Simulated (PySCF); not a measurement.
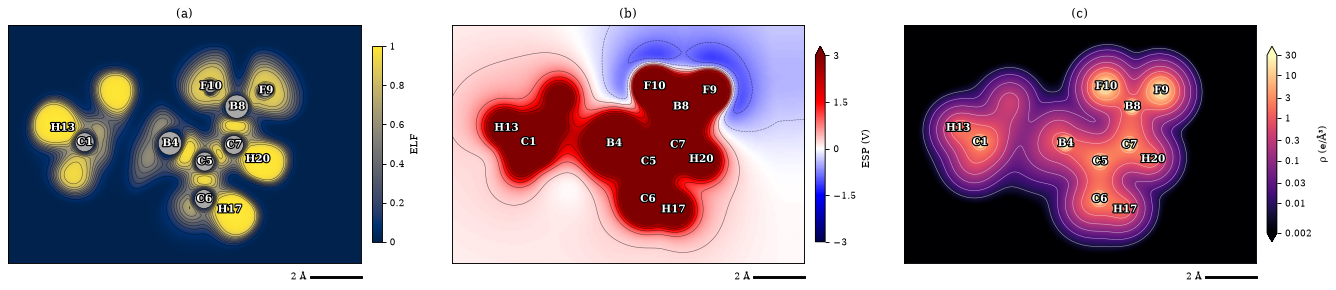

Figure 1: C₅H₁₀B₂F₂S (SMILES CCSB/C(C)=C\B(F)F). (a) ELF; (b) electrostatic potential; (c) electron density on the plane of atoms B4, C5 and C6. Grey discs cover the atomic cores in the ELF map.

Geometry: GFN2-xTB.

Level of theory: PBE0/pcSseg-1, SCF density, gas phase, non-relativistic (PySCF).

```xyz
20

C     3.2143    0.0470    0.6663
C     2.4118   -1.1411    0.1745
S     1.0457   -0.6268   -0.9491
B    -0.1588    0.0224    0.1501
C    -1.4844    0.5974   -0.4562
C    -1.3708    1.8819   -1.2222
C    -2.6740   -0.0250   -0.3296
B    -2.8651   -1.3610    0.3958
F    -4.0411   -1.9566    0.5293
F    -1.8689   -2.0423    0.9545
H     2.5883    0.7226    1.2455
H     3.6306    0.5965   -0.1748
H     4.0320   -0.2949    1.2978
H     1.9668   -1.6954    0.9985
H     3.0314   -1.8108   -0.4196
H     0.0555    0.0508    1.2987
H    -2.3379    2.2174   -1.5890
H    -0.9386    2.6577   -0.5911
H    -0.6962    1.7373   -2.0657
H    -3.5456    0.4335   -0.7846
```

Interpret the plot.

Answer. The section cuts through C, B, F and H sites. B–F (1.32 Å): ρ is about 2.2 e/Å³ halfway; the ELF peaks at about 0.85 between the atoms: a shared but strongly polarised pair. C–C (1.35 Å): ρ at the midpoint is about 2.2 e/Å³; the ELF peaks at about 0.95 between the atoms (localised, covalent bonding). C–B (1.53 Å): ρ at the midpoint is about 1.5 e/Å³; the ELF peaks at about 1 between the atoms (a covalent bond). C–H (1.08 Å): ρ at the midpoint is about 2 e/Å³; the ELF climbs to about 1 towards the hydrogen, as it does in any bond to H (a covalent bond by its length). C–C (1.50 Å): ρ at the midpoint is about 1.7 e/Å³; the ELF peaks at about 0.95 between the atoms, as expected for a shared electron pair. The ELF also peaks beside F9 and F10, away from the bonds: lone-pair regions. Outside the dense part of the molecule the potential is most negative (−1.1 V) near F9.

Timing: the PBE0/pcSseg-1 NMR shielding run behind this (20 atoms in its input) needed 1.7 min of wall time on one thread of Arm Neoverse N1, with a peak memory of 1 GiB. The host was shared with other jobs, which can slow a run.
